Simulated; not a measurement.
# Electron bands of In₂Se₂ monolayer

In₂Se₂ monolayer, with a = 4.027 Å in the plane. These bands were computed with PBE (a plane-wave cutoff of 420 eV and 12 × 12 × 1 k-points). Zero is the top of the valence band.

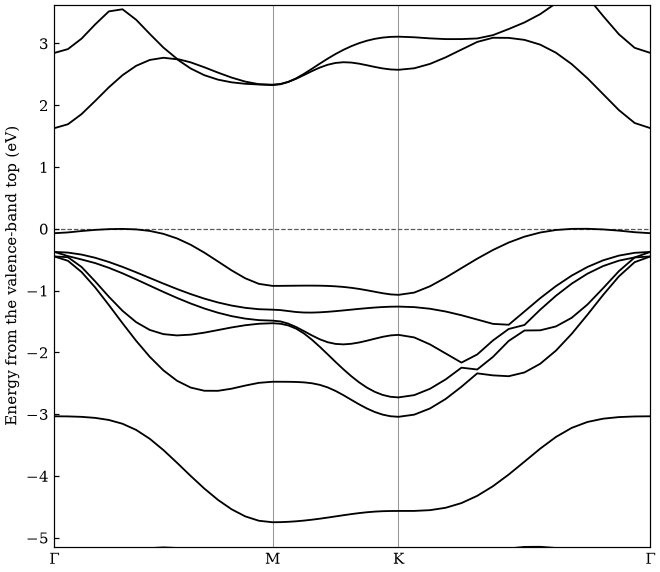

Along this path the valence-band top lies between Γ and K (about 25 % of the way from Γ) and the conduction-band bottom at Γ. That makes an indirect gap of 1.63 eV. Vertical transitions start at 1.70 eV, at Γ. Another maximum, between Γ and M (about 31 % of the way from Γ), lies only 2 meV lower. The uppermost set of filled bands, six in number, spans 4.7 eV on these lines. Gaps from PBE tend to fall short of measured ones, often by a third or more. Spin–orbit coupling is left out.

The run (SCF, bands and DOS, PBE-D3(BJ), InSe, 4 atoms, k-mesh 12×12×1, cutoff 420 eV) took 26 s on 2 threads of Arm Neoverse V1, shared host.
